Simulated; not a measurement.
**What do other settings change for random alloy of the diamond Si-Ge line, x = 0.75 (64 atoms)?**

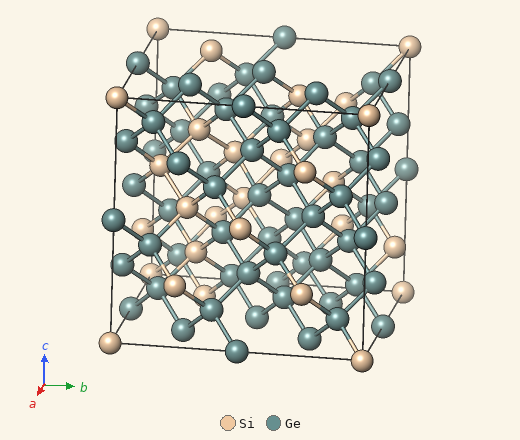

The cell (silicon light orange, germanium teal). Bonds to atoms that aren't drawn are left out. Some periodic images of atoms are drawn too.

The cell holds 64 atoms: 16 Si and 48 Ge. Cell: a = 11.374 Å, b = 11.374 Å, c = 11.374 Å, α = 90.0°, β = 90.0°, γ = 90.0°. It derives from Si (diamond Si-Ge) and Ge, repeated 2×2×2. Diamond Si-Ge: 64 atoms, 48 of 64 Si sites given to Ge at random, cell and internal coordinates interpolated linearly between the end members (Vegard's rule); not relaxed, displaced by a Gaussian of 0.02 Å. Lattice constants are starting values near those of PBE.

Geometry: as built.

Reference run: Kohn-Sham DFT, PBE, PAW (set soft_2), plane waves, cutoff 420 eV, Γ point, fixed occupations.

* r.m.s. force component: 0.3365 eV/Å
* pressure: -0.1738 GPa
* gap (highest filled to lowest empty level): 0.1585 eV
* SCF cycles: 9
* time: 17 s on 4 threads of INTEL XEON PLATINUM 8581C at 2.10GHz (Emerald Rapids), shared host

In doubt: the hybrid run may have settled on a false gap or state (in some of the runs), so the values of those runs are not to be relied on.

Q: Estimate how much each variant changes the results, and its time and memory.
- functional HSE06
- functional r2SCAN (500 eV)
- functional PBE0
- functional PBEsol

Differences are against the plane-wave reference (Kohn-Sham DFT, PBE, PAW (set soft_2), plane waves), whose r.m.s. force component is 0.337 eV/Å. Times are for 4 threads of INTEL XEON PLATINUM 8581C at 2.10GHz (Emerald Rapids), shared host. The reference's time includes grids, which some other runs skip.

```
                       run  Δ force, r.m.s. (meV/Å)  share of r.m.s. force (%)  Δ pressure (GPa)  Δ gap (eV)  cycles     time  host memory (GiB)
                 reference                        -                          -                 -           -       9     17 s                2.1
          functional HSE06                     21.1                       6.28             -2.24       0.759      27  5.6 min                4.9
functional r2SCAN (500 eV)                     22.3                       6.64             -2.55       0.318      10     42 s                4.5
           functional PBE0                     22.8                       6.79             -2.47        1.42      29  6.5 min                4.9
         functional PBEsol                     26.2                       7.77             -2.58     -0.0652       9     17 s                2.1
```

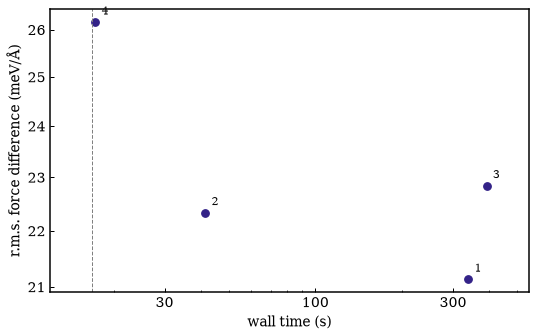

Force difference from the reference against wall time; the dashed line marks the reference's time. Points: 1 functional HSE06; 2 functional r2SCAN (500 eV); 3 functional PBE0; 4 functional PBEsol.

Among the changes of functional, dispersion, potentials or spin set against this reference that can be judged, functional PBEsol moves the forces most, by 26 meV/Å r.m.s. (7.8 %). Left aside, for changing more than the model or being in doubt: functional HSE06 (21 meV/Å) and functional PBE0 (23 meV/Å). 

[Logs are printed without paths, hosts, clocks, repeated set-up lines and the standing remarks that a program may print on its own settings, such as how far it seeks lower states.]

[Hosts, paths, dates, database ids (printed as entryN), source tags and the programs' standing remarks are cut or masked in the printed files.]
